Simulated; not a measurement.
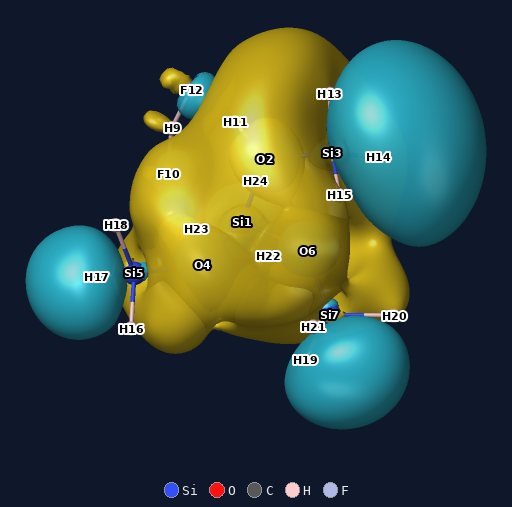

Figure 1: CH13O3Si4···F2H. One frontier orbital at ±0.03 Å⁻³ᐟ² (yellow and cyan are the two phases), seen across its widest extent.

A transition-state structure; geometry: PBE0-D4/def2-TZVP.

The calculation used RKS PBE0-D4/def2-TZVPP.

The calculation's input:

```
crystal:
  periodic: [false, false, false]
  atoms:
    - {symbol: Si, position_ang: [-0.384824, -0.203781, 0.226843]}
    - {symbol: O, position_ang: [1.264958, -0.458153, 0.763008]}
    - {symbol: Si, position_ang: [2.255471, 0.839176, 1.272421]}
    - {symbol: O, position_ang: [-0.600119, -0.105410, -1.380715]}
    - {symbol: Si, position_ang: [-0.795289, -1.113805, -2.669819]}
    - {symbol: O, position_ang: [-0.182979, 1.430498, 0.570001]}
    - {symbol: Si, position_ang: [-0.651200, 2.811835, -0.185615]}
    - {symbol: C, position_ang: [-1.750737, -0.690420, 1.368896]}
    - {symbol: H, position_ang: [0.801693, -2.661268, 0.177236]}
    - {symbol: F, position_ang: [-0.223860, -2.232814, -0.110713]}
    - {symbol: H, position_ang: [1.687737, -1.468110, 0.727547]}
    - {symbol: F, position_ang: [1.859867, -2.705687, 0.555411]}
    - {symbol: H, position_ang: [3.517756, 0.120030, 1.572680]}
    - {symbol: H, position_ang: [1.725527, 1.453954, 2.502688]}
    - {symbol: H, position_ang: [2.485919, 1.798080, 0.175347]}
    - {symbol: H, position_ang: [-1.074121, -0.239571, -3.836096]}
    - {symbol: H, position_ang: [-1.940552, -2.032627, -2.461327]}
    - {symbol: H, position_ang: [0.444368, -1.886785, -2.925605]}
    - {symbol: H, position_ang: [-2.105187, 2.768851, -0.490290]}
    - {symbol: H, position_ang: [-0.372873, 3.935893, 0.743424]}
    - {symbol: H, position_ang: [0.109669, 3.020378, -1.443616]}
    - {symbol: H, position_ang: [-2.368298, 0.175371, 1.611232]}
    - {symbol: H, position_ang: [-2.368720, -1.475745, 0.935066]}
    - {symbol: H, position_ang: [-1.334308, -1.079688, 2.301897]}
basis:
  gaussian: {orbitals: def2-TZVPP}
hamiltonian: {xc: pbe0, dispersion: d4}
output: {orbitals: {seedname: orbitals}}
```

Command:

```sh
dft run in.yaml --threads 11 --pin off --events-out ev --progress --plain --max-ram 174080MiB --backend cuda --devices 0, --max-vram 75GiB
```

> Which orbital is it: HOMO or LUMO?

The LUMO, at −0.44 eV. Its weight (Hirshfeld) is mainly on Si3 (about 45 %), O2 (about 5 %) and Si7 (about 5 %).

Time and hardware: the PBE0-D4/def2-TZVPP run behind this (24 atoms in its input) took 5.5 s on one NVIDIA H100 GPU, with 11 threads of AMD EPYC 7R13. The host was shared, and the program was a development build.
